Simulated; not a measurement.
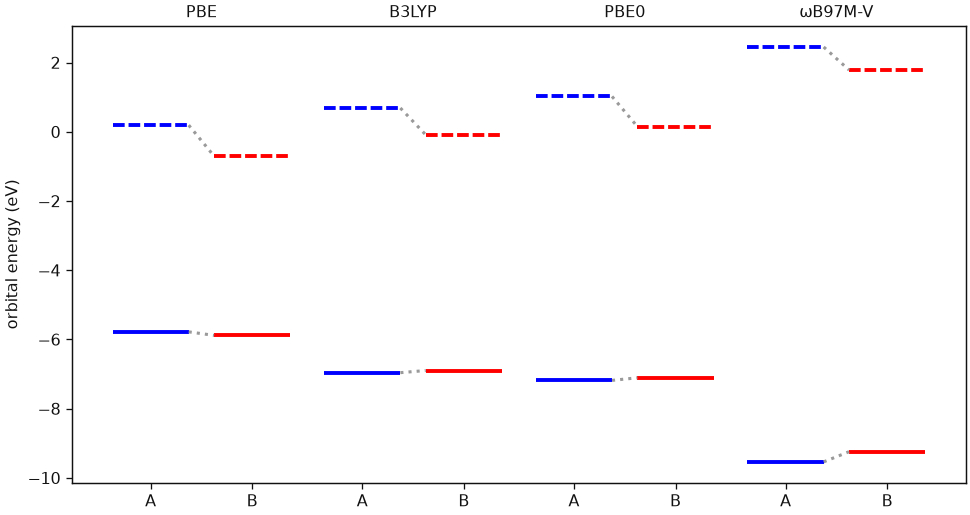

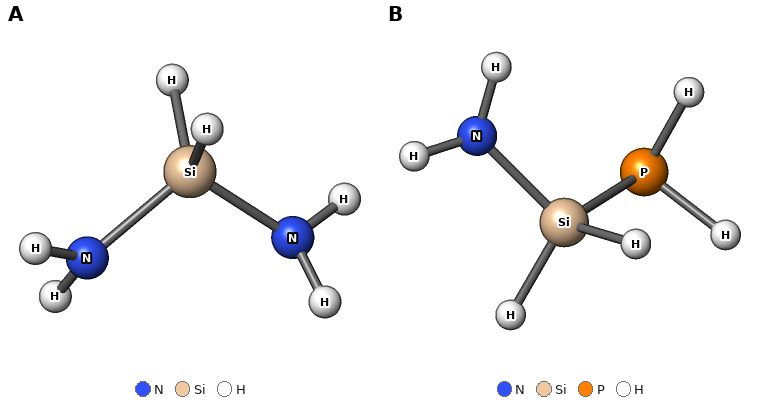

One change: A, SiN₂H₆ (SMILES N[SiH2]N), becomes B, SiPNH₆ (SMILES N[SiH2]P). NH₂ on Si is replaced by PH₂. HOMO (solid) and LUMO (dashed) computed in def2-TZVPP at PBE0-D4/def2-TZVP geometries, both minima by their frequencies, gas phase. Empty levels above zero depend strongly on the basis.

Q: What does the change do to HOMO and LUMO?

A: PBE: the HOMO falls by 0.10 eV, the LUMO falls by 0.89 eV, and the separation goes from 5.97 to 5.18 eV. B3LYP: the HOMO rises by 0.06 eV, the LUMO falls by 0.78 eV, and the separation goes from 7.65 to 6.81 eV. PBE0: the HOMO rises by 0.07 eV, the LUMO falls by 0.87 eV, and the separation goes from 8.20 to 7.26 eV. ωB97M-V: the HOMO rises by 0.29 eV, the LUMO falls by 0.66 eV, and the separation goes from 11.99 to 11.03 eV.

Q: Do the functionals agree on the effect?

A: Not on every direction; the HOMO shift lies between −0.10 and 0.29 eV and the LUMO shift between −0.89 and −0.66 eV, while the separations themselves differ by up to 6.0 eV between functionals.
